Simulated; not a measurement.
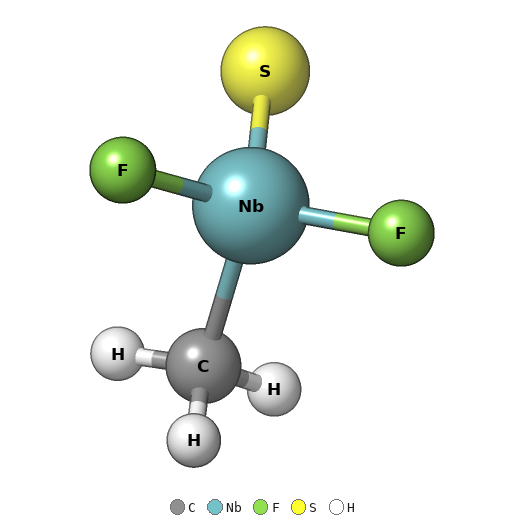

Starting geometry of the run.

Input:

```yaml
crystal:
  periodic: [false, false, false]
  atoms:
    - {symbol: C, position_ang: [-0.959479, -0.075887, 0.552514]}
    - {symbol: Nb, position_ang: [0.862801, -0.044743, -0.533643]}
    - {symbol: F, position_ang: [1.994533, -1.285554, 0.253396]}
    - {symbol: F, position_ang: [0.443639, -0.319467, -2.319340]}
    - {symbol: S, position_ang: [1.592834, 1.933668, -0.230749]}
    - {symbol: H, position_ang: [-1.402575, -1.074220, 0.450299]}
    - {symbol: H, position_ang: [-0.784546, 0.137402, 1.610538]}
    - {symbol: H, position_ang: [-1.655007, 0.671700, 0.161186]}
basis:
  gaussian: {orbitals: def2-SVP}
hamiltonian: {xc: {name: r2SCAN}, dispersion: d3bjatm}
md: {timestep: 2 fs, n_steps: 20, ensemble: nvt_langevin, temperature: 300, initial_velocities: maxwell_boltzmann, friction: 0.01, seed: 542}
```

It was started with:

```sh
dft run in.yaml --threads 4 --pin off --events-out ev --progress --plain --max-ram 10444MiB
```

What the program printed (its end):

```
mean field -18899.58400947 eV, -694.5469017498 hartree, gradient 3.9e-5 eV, S^2 0.000000; 1 other end points of the search recorded, 0 dependent functions left out
the calculation of the forces begins
reference -18899.58403589 eV, -694.5469027208 hartree; 28, 28 occupied and 78, 78 virtual orbitals, 1110 factors
md step    20: t =    40.00 fs  T =   195.3 K  F+E_penalty+E_count = -18899.63705567 eV  E_kin = 0.201922 eV  (34 SCF iters, 3 dispersion substeps)
Total energy: -18899.63708209 eV, -694.5488521327 hartree
Atom 0 at    -0.928755    -0.035551     0.526339 Å, force     1.047397     0.538376     1.257273 eV/Å
Atom 1 at     0.897849    -0.092666    -0.514733 Å, force     0.896139     0.428436     1.765550 eV/Å
Atom 2 at     2.171403    -1.303587     0.109453 Å, force    -0.111955    -0.222698     0.126291 eV/Å
Atom 3 at     0.515025    -0.177706    -2.266716 Å, force    -0.542925    -0.233853    -2.201674 eV/Å
Atom 4 at     1.577634     1.892147    -0.100505 Å, force     0.201042     0.254520     0.013341 eV/Å
Atom 5 at    -1.495266    -0.940159     0.493362 Å, force    -1.042830    -0.892357    -0.580892 eV/Å
Atom 6 at    -0.692987     0.067286     1.612217 Å, force     0.082873     0.243649    -0.267152 eV/Å
Atom 7 at    -1.405483     0.901878     0.219538 Å, force    -0.529741    -0.116073    -0.112738 eV/Å
Dipole moment:    -0.431038    -0.354539     0.091093 e Å
```

Self-consistency was reached.

A run of the calculation behind this (8 atoms in its input) took 61 s of wall time on 4 threads of Arm Neoverse V1. The host was shared, so the time is rough. The program was a development build.
